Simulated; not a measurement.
# Pair distribution of 33Al₂O₃–33CaO–33SiO₂ (mol %) glass

A 33Al₂O₃–33CaO–33SiO₂ (mol %) glass at 2.88 g/cm³. 160 atoms were held at 4500 K as a melt, then quenched to 300 K at 20 K/ps, with the pair potential of Pedone and co-workers (2006). After that cell and atoms were relaxed with PBE. g(r) compares the number of pairs at each distance with that of a uniform spread of atoms, here smoothed by 0.09 Å. Other pairs aren't drawn.

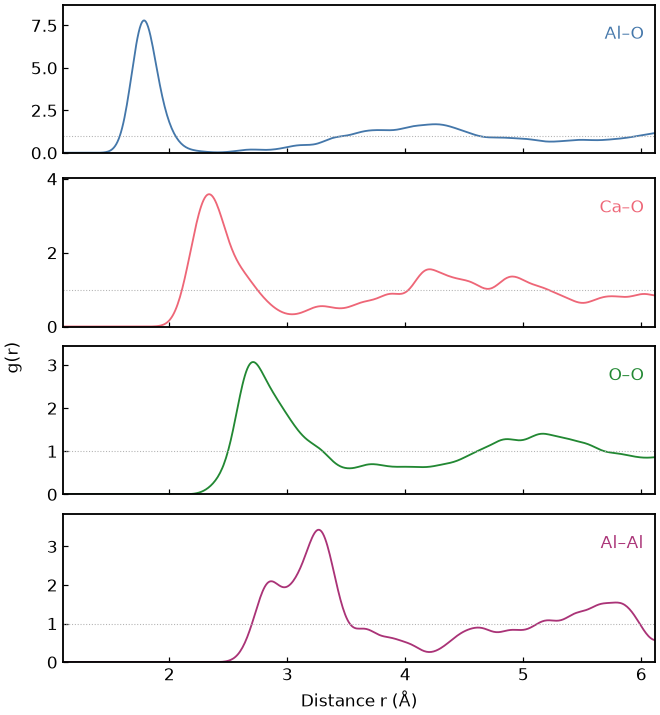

The Al–O bonds average 1.83 Å, with a spread of 0.09 Å. Any cutoff between 2.27 and 2.55 Å counts the same neighbours: 4.38 for each Al atom on average. g(r) of Ca–O peaks at 2.3 Å. Counted to 3.0 Å, a Ca atom has 6.0 O neighbours on average, and 0.1 Å less or more makes that 5.8 or 6.1. Real glass of this kind has fewer aluminium atoms without exactly four oxygens; some of these come from the fast quench. Beyond 6.1 Å, half the width of the box, the cell's own copies would show.

Values given without a source come from calculations.

Measured cost: 16 min on 4 threads of Arm Neoverse V1, shared host (cell relaxation, PBE, CaAl2SiO6, 160 atoms, k-mesh 1×1×1, cutoff 420 eV).
